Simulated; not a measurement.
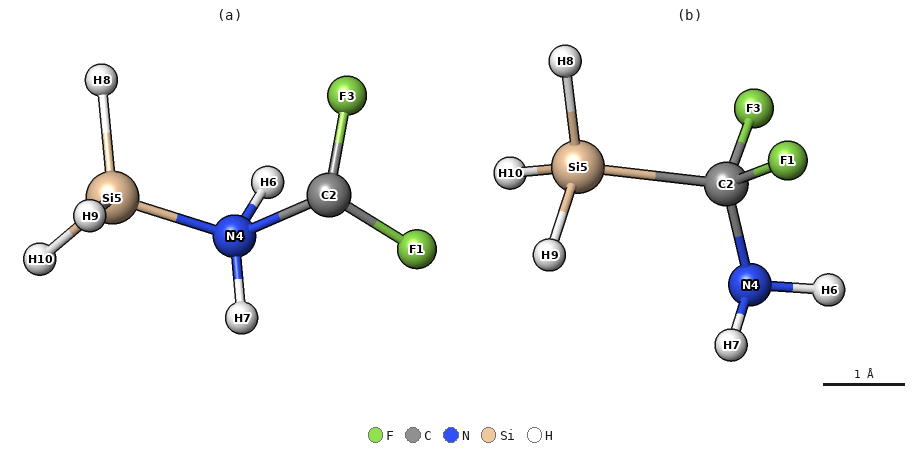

The structure of CH₅F₂NSi before (left) and after (right) a relaxation, at one scale.

Style: ball-and-stick. Shown face on.

The run was meant to prepare an end point of a later path (hydrogen shift) calculation, from a guessed geometry; whether the relaxed structure still is that end point isn't judged here.

Computed with RKS PBE0-D4/def2-SVP.

Input file:
```yaml
crystal:
  periodic: [false, false, false]
  atoms:
    - { symbol: F, position_ang: [-1.3554, -2.0748, -0.2302] }
    - { symbol: C, position_ang: [-0.7586, -1.0351, 0.4041] }
    - { symbol: F, position_ang: [0.0348, -1.6183, 1.2896] }
    - { symbol: "N", position_ang: [0.092, -0.3098, -0.5739] }
    - { symbol: Si, position_ang: [0.8685, 1.0793, -0.2125] }
    - { symbol: H, position_ang: [0.70062, -1.10389, -0.28999] }
    - { symbol: H, position_ang: [-0.5624, -0.1606, -1.3611] }
    - { symbol: H, position_ang: [1.8879, 0.8218, 0.8644] }
    - { symbol: H, position_ang: [-0.1375, 2.0835, 0.3057] }
    - { symbol: H, position_ang: [1.5124, 1.57, -1.4115] }
basis:
  gaussian: { orbitals: def2-SVP }
hamiltonian:
  xc: pbe0
  dispersion: d4
relax:
  f_tol: 0.02
  max_steps: 50
output:
  orbitals: {}
```

Command:
```bash
dft run input.yaml --threads 2 --pin off --max-ram 3072MiB --backend cpu --events-out ev --progress --plain --runs-dir out
```

> Summarise the run.

Over 25 accepted moves (28 points after the start) the energy falls by 107.5 kcal/mol. The largest force component goes from 7.1 to 0.019 eV/Å. The line search rejected the trial steps at points 8, 23, 26 of the run, counted from 0. The atom that moves furthest after the best rigid fit is H6 (1.84 Å). Largest moves by element: H 1.84 Å, F 1.82 Å, N 1.01 Å, C 1.01 Å, Si 0.48 Å. Among the contacts that change: Si5–H6 2.191 → 3.720 Å, N4–Si5 1.632 → 2.800 Å, C2–Si5 2.738 → 1.928 Å, C2–N4 1.485 → 1.400 Å. New bonds form: C2–Si5 (2.74 → 1.93 Å). Bonds break: N4–Si5 (1.63 → 2.80 Å). Among the angles between lasting bonds that change: C2–N4–H6 77.4° → 111.1°, H6–N4–H7 133.5° → 109.6°, C2–N4–H7 102.1° → 112.2°. Among other motions, groups turn about C2–N4 by about 20°. The run took 53 s on 2 threads of Intel(R) Xeon(R) Platinum 8488C (Sapphire Rapids) (shared host), peak memory 0.22 GiB.
